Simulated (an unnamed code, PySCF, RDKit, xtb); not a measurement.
# Isomers of Si3NH9S, a sample narrowed down

A sample of isomers of Si3NH9S is drawn. Aim: find which of them has the lowest free energy at 298.15 K, then its properties. The sample is small against all isomers, and the most stable one of this formula need not be in it.

The funnel: GFN2-xTB relaxations, single points with a density functional, relaxations at PBE-D3(BJ)/def2-SVP, harmonic vibrations (at GFN2-xTB), and a last energy at a higher level. All values are calculated.

### 1 Candidates

Isomers were taken from a list of plausible structures; this is a sample, not all of them. That gives 4 candidates.

```csv
label,SMILES,spin
c762,[SiH3]N([SiH3])[SiH2]S,singlet
c824,[SiH3]N[Si@@H]([SiH3])S,singlet
c855,[SiH3][SiH2]N([SiH3])S,singlet
c887,[SiH3][SiH2]N[SiH2]S,singlet
```

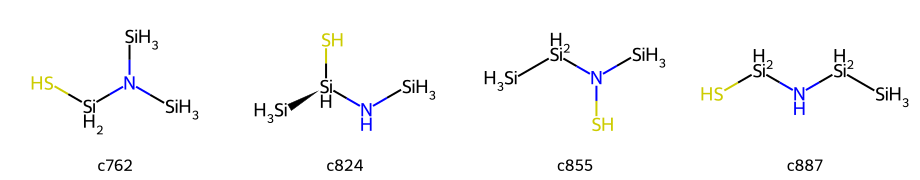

Structural formulas of the candidates.

Candidates are built by distance geometry, with a force field where one applies, in up to four conformers (letters a to d).

### 2 Cheap relaxation of all starts

All 15 starts are relaxed the same way. One of them, c887a (taken from a list of positional isomers, embedded by distance geometry and MMFF94), in full:

start.xyz reads:

```xyz
14
c887a
N      0.014300    -0.756874    -1.925744
S      2.483364    -2.239963    -0.961056
Si    -3.123705    -0.285904    -0.618568
Si    -1.213352     0.351640    -1.838873
Si     0.874732    -0.987526    -0.518777
H     -2.754926    -0.543657     0.804359
H     -4.140598     0.777342    -0.676498
H     -3.756145    -1.557192    -1.249322
H     -0.618367     1.630576    -1.243184
H     -1.591713     0.652691    -3.235906
H      0.687112    -0.426766    -2.685999
H     -0.065678    -1.644019     0.508433
H      1.385902     0.306898    -0.028626
H      2.936898    -2.371706     0.332501
```

Launch:

```bash
xtb start.xyz --gfn 2 --opt
```

Log (excerpt; [...] marks lines left out):

```text
* xtb version 6.7.1
[...]
          :  # basis functions                  53          :
[...]
          :  # electrons                        32          :
[...]
          :  Hamiltonian                  GFN2-xTB          :
[...]
          :  net charge                          0          :
          :  unpaired electrons                  0          :
[...]
   *** convergence criteria satisfied after 14 iterations ***
[...]
   *** GEOMETRY OPTIMIZATION CONVERGED AFTER 15 ITERATIONS ***
[...]
   *** convergence criteria satisfied after 3 iterations ***
[...]
         ::                     SUMMARY                     ::
         :::::::::::::::::::::::::::::::::::::::::::::::::::::
         :: total energy             -16.007752082723 Eh    ::
         :: gradient norm              0.000659618300 Eh/a0 ::
         :: HOMO-LUMO gap              4.218218937398 eV    ::
         ::.................................................::
         :: SCC energy               -16.146442227212 Eh    ::
         :: -> isotropic ES            0.051766714662 Eh    ::
         :: -> anisotropic ES          0.002002086135 Eh    ::
         :: -> anisotropic XC          0.002115335995 Eh    ::
         :: -> dispersion             -0.011703892049 Eh    ::
         :: repulsion energy           0.138690144489 Eh    ::
         :: add. restraining           0.000000000000 Eh    ::
         :: total charge              -0.000000000000 e     ::
         :::::::::::::::::::::::::::::::::::::::::::::::::::::
[...]
        16        2.0000           -0.3723734             -10.1328 (HOMO)
        17                         -0.2173567              -5.9146 (LUMO)
[...]
     #   Z          covCN         q      C6AA      α(0)
     1   7 N        2.501    -0.457    32.072     8.410
     2  16 S        1.798    -0.419   159.595    21.263
     3  14 Si       3.697     0.364   100.612    19.211
     4  14 Si       3.692     0.417    99.286    19.086
     5  14 Si       3.630     0.521    97.193    18.913
     6   1 H        0.917    -0.115     6.117     3.868
     7   1 H        0.917    -0.124     6.472     3.979
     8   1 H        0.917    -0.100     5.563     3.689
     9   1 H        0.915    -0.113     6.044     3.845
    10   1 H        0.917    -0.107     5.814     3.771
    11   1 H        0.862     0.162     1.325     1.803
    12   1 H        0.920    -0.090     5.215     3.572
    13   1 H        0.919    -0.085     5.065     3.520
    14   1 H        0.923     0.145     1.423     1.865
[...]
     #   Z sym  total        # sym  WBO       # sym  WBO       # sym  WBO
 ---------------------------------------------------------------------------
     1   7 N    3.280 --     5 Si   1.142     4 Si   0.998    11 H    0.960
     2  16 S    2.019 --    14 H    0.966     5 Si   0.931
     3  14 Si   3.640 --     7 H    0.904     8 H    0.901     6 H    0.899
                             4 Si   0.841
     4  14 Si   3.717 --     1 N    0.998    10 H    0.890     9 H    0.886
                             3 Si   0.841
     5  14 Si   3.851 --     1 N    1.142     2 S    0.931    12 H    0.877
                            13 H    0.875
     6   1 H    0.987 --     3 Si   0.899
     7   1 H    0.984 --     3 Si   0.904
     8   1 H    0.990 --     3 Si   0.901
     9   1 H    0.987 --     4 Si   0.886
    10   1 H    0.988 --     4 Si   0.890
[...]
molecular dipole:
                 x           y           z       tot (Debye)
 q only:       -0.779       0.592       0.346
   full:       -0.576       0.665       0.473       2.538
molecular quadrupole (traceless):
[...]
          | TOTAL ENERGY              -16.007752082723 Eh   |
          | GRADIENT NORM               0.000659618300 Eh/α |
          | HOMO-LUMO GAP               4.218218937398 eV   |
           -------------------------------------------------
[...]
```

### 3 What the search left

15 of the 15 relaxations converged; 2 ended on a minimum already found. 13 distinct structures remain:

```csv
label,start,SMILES after,spin,energy (kcal/mol)
c762c,drawn,[SiH3]N([SiH3])[SiH2]S,singlet,0.0
c762a,drawn,[SiH3]N([SiH3])[SiH2]S,singlet,0.2
c762b,drawn,[SiH3]N([SiH3])[SiH2]S,singlet,0.3
c824b,drawn,[SiH3]N[Si@@H]([SiH3])S,singlet,24.4
c824a,drawn,[SiH3]N[Si@@H]([SiH3])S,singlet,24.7
c824c,drawn,[SiH3]N[Si@@H]([SiH3])S,singlet,24.9
c887a,drawn,[SiH3][SiH2]N[SiH2]S,singlet,24.9
c887b,drawn,[SiH3][SiH2]N[SiH2]S,singlet,25.2
c887c,drawn,[SiH3][SiH2]N[SiH2]S,singlet,25.7
c887d,drawn,[SiH3][SiH2]N[SiH2]S,singlet,25.9
c855c,drawn,[SiH3][SiH2]N([SiH3])S,singlet,49.4
c855a,drawn,[SiH3][SiH2]N([SiH3])S,singlet,49.7
c855d,drawn,[SiH3][SiH2]N([SiH3])S,singlet,49.9
```

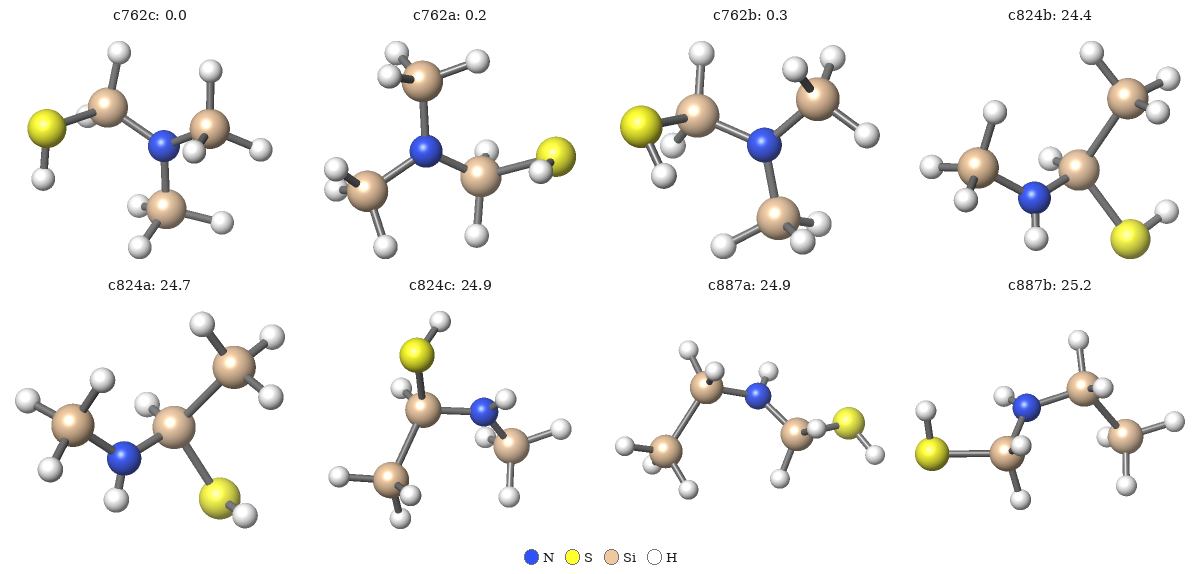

The 8 lowest minima that did not fall apart, with their GFN2-xTB energies in kcal/mol.

### 4 Second filter: single points

A choice of the minima (the low ones first, few conformers of a pattern, up to a cap) and the lowest that fell apart get a single point at r2SCAN-D4/def2-SVP on the tight-binding geometry, and one at HF/STO-3G for comparison. The lowest singlets are also tried as triplets at the same geometry (label ending in t). Within 40 kcal/mol but not screened, among others: c762b, c824c, c887c, c887d. The first, c762c:

input.yaml reads:

```yaml
crystal:
  periodic: [false, false, false]
  atoms:
    - symbol: "N"
      position_ang: [-0.858772, -0.256881, -1.186782]
    - symbol: S
      position_ang: [1.531519, -0.757843, 0.908987]
    - symbol: Si
      position_ang: [-2.176860, -1.323735, -0.767567]
    - symbol: Si
      position_ang: [-0.196101, -0.306847, -2.806813]
    - symbol: Si
      position_ang: [0.034381, 0.534350, 0.072573]
    - symbol: H
      position_ang: [-1.657820, -2.657150, -0.437081]
    - symbol: H
      position_ang: [-2.838365, -0.744441, 0.400586]
    - symbol: H
      position_ang: [-3.068609, -1.386178, -1.919361]
    - symbol: H
      position_ang: [0.523779, 0.947892, -3.010364]
    - symbol: H
      position_ang: [-1.333461, -0.421194, -3.715354]
    - symbol: H
      position_ang: [0.700929, -1.456651, -2.948470]
    - symbol: H
      position_ang: [-0.891520, 0.900767, 1.135330]
    - symbol: H
      position_ang: [0.796312, 1.645424, -0.466112]
    - symbol: H
      position_ang: [0.710877, -1.730695, 1.276553]
basis:
  gaussian: {orbitals: def2-SVP}
scf: {lower_state_search: off}
hamiltonian: {xc: {name: r2SCAN}, dispersion: d4}
output: {orbitals: {seedname: orbitals}}
```

Launch:

```bash
dft run input.yaml --threads 2 --pin off --max-ram 5220MiB --events-out events.jsonl --progress --plain --runs-dir runs
```

Log (excerpt; [...] marks lines left out):

```text
Warning: RAYON_NUM_THREADS=2 ignored (pool sized by the plan → 2); use --threads N
Functional definition: r2SCAN
  name "r2SCAN"
[...]
1487 factors; their error is unknown
[...]
mean field -36091.23858262 eV, -1326.3285543911 hartree, gradient 5.4e-6 eV, S^2 0.000000; 0 other end points of the search recorded, 0 dependent functions left out
reference -36091.23859456 eV, -1326.3285548298 hartree; 37, 37 occupied and 94, 94 virtual orbitals, 1487 factors
Total energy: -36091.35183861 eV, -1326.3327164719 hartree
Checks for a lower state left out: stability, starts, cluster_reference, orbital_swaps, neighbouring_geometries, increment
```

Wall time 2.8 s (2 threads of Intel Xeon Platinum 8259CL at 2.50GHz (Skylake/Cascade Lake), shared host).

Relative energies in kcal/mol, each column from its lowest structure that stays in one piece:

```csv
label,SMILES,spin,GFN2-xTB,HF/STO-3G,r2SCAN-D4/def2-SVP
c762c,[SiH3]N([SiH3])[SiH2]S,singlet,0.0,0.0,0.0
c762a,[SiH3]N([SiH3])[SiH2]S,singlet,0.2,1.1,1.2
c824a,[SiH3]N[Si@@H]([SiH3])S,singlet,24.7,9.1,12.1
c887b,[SiH3][SiH2]N[SiH2]S,singlet,25.2,8.8,13.2
c824b,[SiH3]N[Si@@H]([SiH3])S,singlet,24.4,10.3,14.6
c887a,[SiH3][SiH2]N[SiH2]S,singlet,24.9,10.1,15.2
c824at,[SiH3]N[Si@@H]([SiH3])S,triplet,–,–,126.4
c762ct,[SiH3]N([SiH3])[SiH2]S,triplet,–,–,128.9
```

Measured from c762c, GFN2-xTB misplaces c824a by 13 kcal/mol against r2SCAN-D4/def2-SVP, so minima dropped on its energies alone could hide the lowest isomer.

### 5 Refinement at PBE-D3(BJ)/def2-SVP

3 candidates are relaxed at PBE-D3(BJ)/def2-SVP (chosen among the lowest in one piece, one conformer a pattern). The first, c762c:

input.yaml: that of step 4 with these lines changed.

```diff
@@ -3,3 +3,3 @@
   atoms:
-    - symbol: "N"
+    - symbol: N
       position_ang: [-0.858772, -0.256881, -1.186782]
@@ -32,5 +32,10 @@
 basis:
-  gaussian: {orbitals: def2-SVP}
-scf: {lower_state_search: off}
-hamiltonian: {xc: {name: r2SCAN}, dispersion: d4}
-output: {orbitals: {seedname: orbitals}}
+  gaussian:
+    orbitals: def2-SVP
+hamiltonian:
+  xc: pbe
+  dispersion: d3bj
+scf:
+  lower_state_search: "off"
+relax:
+  f_tol: 0.006
```

Launch:

```bash
dft run input.yaml --threads 2 --pin off --max-ram 5220MiB --events-out events.jsonl --progress --plain --runs-dir runs
```

Log (excerpt; [...] marks lines left out):

```text
Warning: RAYON_NUM_THREADS=2 ignored (pool sized by the plan → 2); use --threads N
[...]
Functional definition: PBE
  name "PBE"
[...]
1487 factors; their error is unknown
[...]
mean field -36075.38408374 eV, -1325.7459123038 hartree, gradient 3.1e-6 eV, S^2 0.000000; 0 other end points of the search recorded, 0 dependent functions left out
[...]
reference -36075.38412573 eV, -1325.7459138470 hartree; 37, 37 occupied and 94, 94 virtual orbitals, 1487 factors
relax step   1: F+E_penalty+E_count = -36075.82879676 eV  Δ(F+E_penalty+E_count) = +0.000e0 eV  max|allowed force component| = 1.182e0 eV/Å  Δτ_max = 0.0000 Å  (18 SCF iters, accepted)
[...]
relax step  14: F+E_penalty+E_count = -36076.09362387 eV  Δ(F+E_penalty+E_count) = -2.162e-3 eV  max|allowed force component| = 4.860e-2 eV/Å  Δτ_max = 0.1015 Å  (19 SCF iters, accepted)
[...]
Atom 5 at    -2.187954    -2.252151     0.281498 Å, force    -0.000089     0.000412    -0.000365 eV/Å
Atom 6 at    -3.483606    -0.284370    -0.341161 Å, force     0.000585    -0.000261    -0.000345 eV/Å
Atom 7 at    -2.793657    -1.887659    -2.066084 Å, force    -0.000244     0.000089     0.000503 eV/Å
Atom 8 at     0.882218     0.738779    -2.780300 Å, force    -0.000091     0.000099    -0.000023 eV/Å
Atom 9 at    -1.188424    -0.149682    -3.763892 Å, force    -0.000096    -0.000283     0.000175 eV/Å
Atom 10 at     0.553449    -1.680121    -3.006207 Å, force     0.000042     0.000104     0.000161 eV/Å
Atom 11 at    -0.862114     0.242426     1.438454 Å, force     0.000103     0.000109    -0.000307 eV/Å
Atom 12 at     0.283739     1.869723    -0.031879 Å, force    -0.000430     0.000116     0.000016 eV/Å
Atom 13 at     1.499114    -1.683394     0.730118 Å, force     0.000333    -0.000381    -0.000405 eV/Å
Dipole moment:    -0.182453    -0.115990     0.007040 e Å
Checks for a lower state left out: stability, starts, cluster_reference, orbital_swaps, neighbouring_geometries, increment
```

Wall time 2.1 min (2 threads of Intel Xeon Platinum 8259CL at 2.50GHz (Skylake/Cascade Lake), shared host).

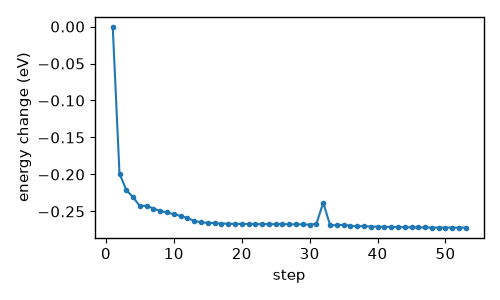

Energy along the run, all evaluated steps.

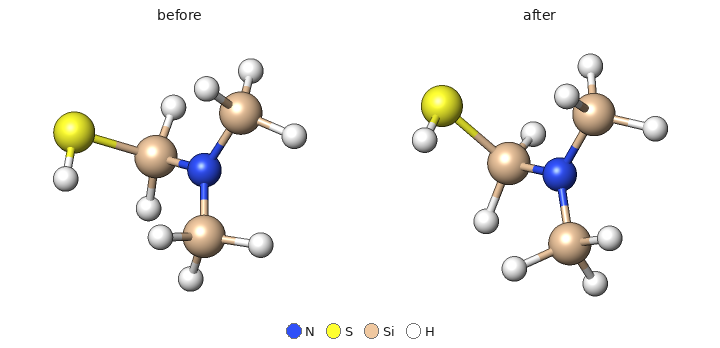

Before and after, at one scale.

After the run. Bond lengths: N1–Si3 1.770 Å, N1–Si4 1.774 Å, N1–Si5 1.759 Å, S2–Si5 2.163 Å, Si3–H6 1.506 Å, Si3–H7 1.505 Å, Si3–H8 1.504 Å, Si4–H9 1.503 Å, Si4–H10 1.504 Å, Si4–H11 1.505 Å, Si5–H12 1.504 Å, Si5–H13 1.501 Å, S2–H14 1.364 Å. Some angles: Si3–N1–Si4 121.0°, Si3–N1–Si5 119.8°, Si4–N1–Si5 118.8°, N1–Si5–S2 112.2°, N1–Si3–H6 111.1°, N1–Si3–H7 111.9°, N1–Si3–H8 107.4°, N1–Si4–H9 107.9°, N1–Si4–H10 109.3°, N1–Si4–H11 112.4°.

### 6 The relaxed candidates

```csv
label,spin,r2SCAN-D4/def2-SVP (kcal/mol),"PBE-D3(BJ)/def2-SVP, relaxed (kcal/mol)",time
c762c,singlet,0.0,0.0,2.1 min
c824a,singlet,12.1,7.3,71 s
c887b,singlet,13.2,8.4,77 s
```

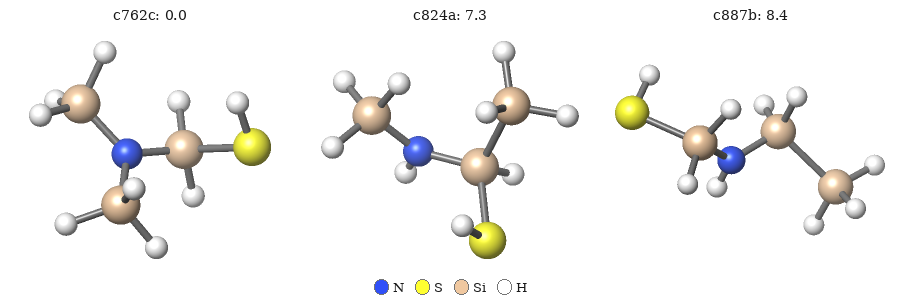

The relaxed structures, with energies at PBE-D3(BJ)/def2-SVP in kcal/mol.

### 7 Are they minima? Harmonic frequencies

The lowest few in one piece go on as finalists. In this search the thermal terms come from GFN2-xTB at its own nearest minimum. The first, c762c:

start.xyz reads:

```xyz
14
c762c
N     -0.878613    -0.336121    -1.110528
S      1.969389    -0.428726     0.477102
Si    -2.383941    -1.209538    -0.788057
Si    -0.129756    -0.370191    -2.718750
Si    -0.003554     0.417845     0.215809
H     -2.187954    -2.252151     0.281498
H     -3.483606    -0.284370    -0.341161
H     -2.793657    -1.887659    -2.066084
H      0.882218     0.738779    -2.780300
H     -1.188424    -0.149682    -3.763892
H      0.553449    -1.680121    -3.006207
H     -0.862114     0.242426     1.438454
H      0.283739     1.869723    -0.031879
H      1.499114    -1.683394     0.730118
```

Launch:

```bash
xtb start.xyz --gfn 2 --ohess tight
```

Log (excerpt; [...] marks lines left out):

```text
* xtb version 6.7.1
[...]
          :  # basis functions                  53          :
[...]
          :  # electrons                        32          :
[...]
          :  Hamiltonian                  GFN2-xTB          :
[...]
          :  net charge                          0          :
          :  unpaired electrons                  0          :
[...]
   *** convergence criteria satisfied after 13 iterations ***
[...]
   *** GEOMETRY OPTIMIZATION CONVERGED AFTER 23 ITERATIONS ***
[...]
   *** convergence criteria satisfied after 3 iterations ***
[...]
         ::                     SUMMARY                     ::
         :::::::::::::::::::::::::::::::::::::::::::::::::::::
         :: total energy             -16.047213536391 Eh    ::
         :: gradient norm              0.000248133122 Eh/a0 ::
         :: HOMO-LUMO gap              4.327033708681 eV    ::
         ::.................................................::
         :: SCC energy               -16.181929917583 Eh    ::
         :: -> isotropic ES            0.062981309589 Eh    ::
         :: -> anisotropic ES          0.001697750787 Eh    ::
         :: -> anisotropic XC          0.003260245368 Eh    ::
         :: -> dispersion             -0.013716030866 Eh    ::
         :: repulsion energy           0.134716381191 Eh    ::
         :: add. restraining           0.000000000000 Eh    ::
         :: total charge               0.000000000000 e     ::
         :::::::::::::::::::::::::::::::::::::::::::::::::::::
[...]
        16        2.0000           -0.3759399             -10.2298 (HOMO)
        17                         -0.2169240              -5.9028 (LUMO)
[...]
molecular dipole:
                 x           y           z       tot (Debye)
 q only:       -0.823      -0.222      -0.316
   full:       -1.152      -0.186      -0.337       3.086
molecular quadrupole (traceless):
[...]
          | TOTAL ENERGY              -16.047213536399 Eh   |
          | TOTAL ENTHALPY            -15.955967359554 Eh   |
          | TOTAL FREE ENERGY         -16.004755179192 Eh   |
          | GRADIENT NORM               0.000248019889 Eh/α |
[...]
```

### 8 Thermal terms of the finalists

As xtb prints them, at 298.15 K, with its own treatment of low modes:

```csv
label,SMILES,spin,lowest mode (cm⁻¹),zero-point (kcal/mol),G − E (kcal/mol)
c762c,[SiH3]N([SiH3])[SiH2]S,singlet,17i,49.8,26.6
c824a,[SiH3]N[Si@@H]([SiH3])S,singlet,20,50.8,27.4
c887b,[SiH3][SiH2]N[SiH2]S,singlet,20,50.9,27.6
```

c762c keeps an imaginary mode, a small one that points to a nearly free motion; the harmonic terms are rough for it.

### 9 The final energy

Each finalist gets a single point at CCSD(T)/def2-SVP + MP2/def2-TZVPP - MP2/def2-SVP.

c762c, CCSD(T)/def2-SVP:

input.yaml reads:

```yaml
crystal:
  periodic: [false, false, false]
  atoms:
    - {symbol: "N", position_ang: [-0.878613, -0.336121, -1.110528]}
    - {symbol: S, position_ang: [1.969389, -0.428726, 0.477102]}
    - {symbol: Si, position_ang: [-2.383941, -1.209538, -0.788057]}
    - {symbol: Si, position_ang: [-0.129756, -0.370191, -2.718750]}
    - {symbol: Si, position_ang: [-0.003554, 0.417845, 0.215809]}
    - {symbol: H, position_ang: [-2.187954, -2.252151, 0.281498]}
    - {symbol: H, position_ang: [-3.483606, -0.284370, -0.341161]}
    - {symbol: H, position_ang: [-2.793657, -1.887659, -2.066084]}
    - {symbol: H, position_ang: [0.882218, 0.738779, -2.780300]}
    - {symbol: H, position_ang: [-1.188424, -0.149682, -3.763892]}
    - {symbol: H, position_ang: [0.553449, -1.680121, -3.006207]}
    - {symbol: H, position_ang: [-0.862114, 0.242426, 1.438454]}
    - {symbol: H, position_ang: [0.283739, 1.869723, -0.031879]}
    - {symbol: H, position_ang: [1.499114, -1.683394, 0.730118]}
basis:
  gaussian:
    orbitals: def2-SVP
correlation:
  method: ccsd_t
  frozen_orbitals: {Si: 5, S: 5, "N": 1, H: 0}
```

Launch:

```bash
dft run input.yaml --threads 2 --pin off --max-ram 5220MiB --events-out events.jsonl --progress --plain --runs-dir runs
```

Log (excerpt; [...] marks lines left out):

```text
Warning: RAYON_NUM_THREADS=2 ignored (pool sized by the plan → 2); use --threads N
Functional definition: HF
  name "HF"
[...]
1258 factors; integrals over basis functions are off by at most 1.3e-3 eV
[...]
mean field -36018.95178411 eV, -1323.6720635435 hartree, gradient 8.6e-7 eV, S^2 0.000000; 0 other end points of the search recorded, 0 dependent functions left out
21 core orbitals not correlated: weight in the atoms' cores, before any rotation towards them, 1.000 or more for the frozen orbitals, at most 0.000 for the correlated occupied ones
reference -36018.95178411 eV, -1323.6720635435 hartree; 16, 16 occupied and 94, 94 virtual orbitals, 1258 factors
second order -16.38519363 eV of doubles, -0.00000000 eV of singles
cycle   1  -17.82855744 eV  change    -1.4e0 eV  update   1.1e-1
[...]
cycle   8  -18.55850051 eV  change   -2.6e-5 eV  update   3.5e-5
perturbative correction -0.51981547 eV, -0.0191028660 hartree
Total energy: -36038.03010008 eV, -1324.3731787238 hartree
```

Run time: 14 s. Hardware: 2 threads of Intel Xeon Platinum 8259CL at 2.50GHz (Skylake/Cascade Lake), shared host; peak memory 0.71 GiB.

### 10 c762c at MP2/def2-TZVPP

input.yaml reads:

```yaml
crystal:
  periodic: [false, false, false]
  atoms:
    - symbol: N
      position_ang: [-0.878613, -0.336121, -1.110528]
    - symbol: S
      position_ang: [1.969389, -0.428726, 0.477102]
    - symbol: Si
      position_ang: [-2.383941, -1.209538, -0.788057]
    - symbol: Si
      position_ang: [-0.129756, -0.370191, -2.718750]
    - symbol: Si
      position_ang: [-0.003554, 0.417845, 0.215809]
    - symbol: H
      position_ang: [-2.187954, -2.252151, 0.281498]
    - symbol: H
      position_ang: [-3.483606, -0.284370, -0.341161]
    - symbol: H
      position_ang: [-2.793657, -1.887659, -2.066084]
    - symbol: H
      position_ang: [0.882218, 0.738779, -2.780300]
    - symbol: H
      position_ang: [-1.188424, -0.149682, -3.763892]
    - symbol: H
      position_ang: [0.553449, -1.680121, -3.006207]
    - symbol: H
      position_ang: [-0.862114, 0.242426, 1.438454]
    - symbol: H
      position_ang: [0.283739, 1.869723, -0.031879]
    - symbol: H
      position_ang: [1.499114, -1.683394, 0.730118]
basis:
  gaussian:
    orbitals: def2-TZVPP
correlation:
  method: mp2
  frozen_orbitals: {Si: 5, S: 5, "N": 1, H: 0}
```

Launch:

```bash
dft run input.yaml --threads 2 --pin off --max-ram 5220MiB --events-out events.jsonl --progress --plain --runs-dir runs
```

Log:

```text
Warning: RAYON_NUM_THREADS=2 ignored (pool sized by the plan → 2); use --threads N
[... 2 set-up lines as earlier in the session ...]
  exchange = exact_x
  correlation = 0
1836 factors; integrals over basis functions are off by at most 1.0e-3 eV
mean field evaluation 1: about -36028.4429 eV, gradient 3.9e1 eV
mean field evaluation 2: about -36028.8012 eV, gradient 3.9e1 eV
mean field evaluation 4: about -36032.9902 eV, gradient 5.1e0 eV
mean field evaluation 8: about -36033.0936 eV, gradient 2.9e-1 eV
mean field -36033.09414305 eV, -1324.1917856485 hartree, gradient 6.4e-6 eV, S^2 0.000000; 0 other end points of the search recorded, 0 dependent functions left out
21 core orbitals not correlated: weight in the atoms' cores, before any rotation towards them, 1.000 or more for the frozen orbitals, at most 0.000 for the correlated occupied ones
reference -36033.09414305 eV, -1324.1917856485 hartree; 16, 16 occupied and 288, 288 virtual orbitals, 1836 factors
second order -20.92359095 eV of doubles, -0.00000000 eV of singles
Total energy: -36054.01773400 eV, -1324.9607134336 hartree
```

It took 14 s on 2 threads of Intel Xeon Platinum 8259CL at 2.50GHz (Skylake/Cascade Lake), shared host; peak memory 1 GiB.

(Part 1 of 2 ends here.)
